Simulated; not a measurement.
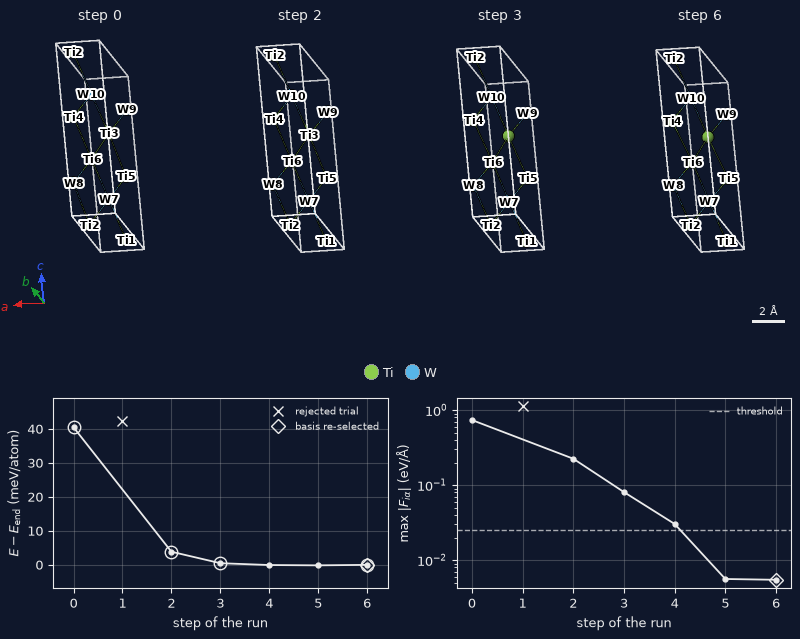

Frames of a relaxation of crystalline Ti3W2 (a generated structure, set up in P1) (coarse preliminary run), marked on the history of the run. A ball-and-stick model of the cell of the calculation, seen from a free direction.

Level of theory: DFT PBE, scalar-relativistic, plane waves, PAW. Set-up: plane-wave cutoff 420 eV; k-point mesh 8 × 4 × 2; occupations gaussian; smearing width 0.2 eV; no spin polarisation; cell and atoms relaxed; force threshold 0.025 eV/Å; at most 60 steps.

Describe the path.

Answer. After 4 accepted moves (6 points after the start) the energy has fallen by 40.5 meV per atom. Largest force component: 0.74 eV/Å at the start, 0.0055 eV/Å at the end. Pressure: −5.64 GPa at the start and 0.01 GPa at the end. The line search rejected the trial step at point 1 of the run. At 1 point the geometry stayed and the basis and grid were re-selected for the new cell (energy shift of 0.1 meV per atom at most each time). The atom that moves furthest relative to the cell is Ti5 (0.19 Å roughly along [−3 1 0]). By element the largest moves are Ti 0.19 Å, W 0.10 Å. The volume changes by −3.6 %, with a 2.807 → 2.784 Å (−0.8 %), b 5.305 → 5.306 Å (0.0 %), c 11.750 → 11.394 Å (−3.0 %), α 82.1° → 83.4°, β 84.9° → 84.3°, γ 80.7° → 81.0°. Some distances before and after: Ti3–Ti5 3.378 → 3.144 Å, Ti5–W7 3.355 → 3.167 Å, Ti4–Ti6 3.328 → 3.144 Å, Ti2–W8 3.380 → 3.201 Å. Within 0.06 Å the space group is P1 at the start and C2/m at the end; at a tighter tolerance small leftover displacements or strains of the cell lower it. The run took 2.1 min on 4 threads of Intel(R) Xeon(R) Processor @ 2.70GHz (shared host), peak memory 0.81 GiB. From step 0 to 2: W10 moves most (0.09 Å), volume −3.3 %, energy −36.6 meV per atom. From step 2 to 3: Ti5 moves most (0.10 Å), volume −0.3 %, energy −3.4 meV per atom. From step 3 to 6: Ti5 moves most (0.06 Å), energy −0.5 meV per atom.
